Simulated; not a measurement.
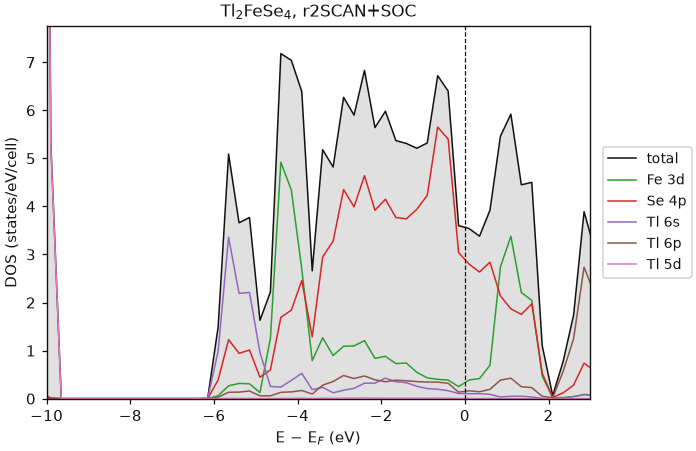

Density of states. Energies are counted from the Fermi level. The partial curves are projected on Löwdin-orthogonalised atomic shells.

The material is Tl2FeSe4 (defect cell), 7 atoms in the cell; a = 5.52 Å, b = 6.66 Å, c = 7.25 Å, α = 64.13°, β = 90.66°, γ = 113.94°.

Computed with an electronic-structure code: DFT with r2SCAN, PAW plane waves, spin-orbit coupling, 4×4×3 k mesh, Fermi-Dirac smearing of 0.1 eV.

### What is the density of states at the Fermi level?

It is a metal. The density of states at the Fermi level is about 3.6 per eV and cell (mean within 0.25 eV), or 0.51 per atom.

### What carries the states at the Fermi level?

By projected weight, the states within 0.3 eV of the Fermi level are Se 4p (85 %).

### Where is the centre of the Fe 3d band?

Over the range shown, the centre of the Fe 3d weight lies 1.9 eV below the Fermi level, and about 65 % of the shell is filled.

The run is magnetic, with a net spin moment of 2.1 μB a cell, so time reversal doesn't pair the spinor levels. The atoms aren't at rest in this cell (largest force 2.6 eV/Å), so the relaxed material can differ.

The run behind this (7 atoms in its input) took 3.5 min (wall time) on 4 threads (processor not recorded). The program was a development build.
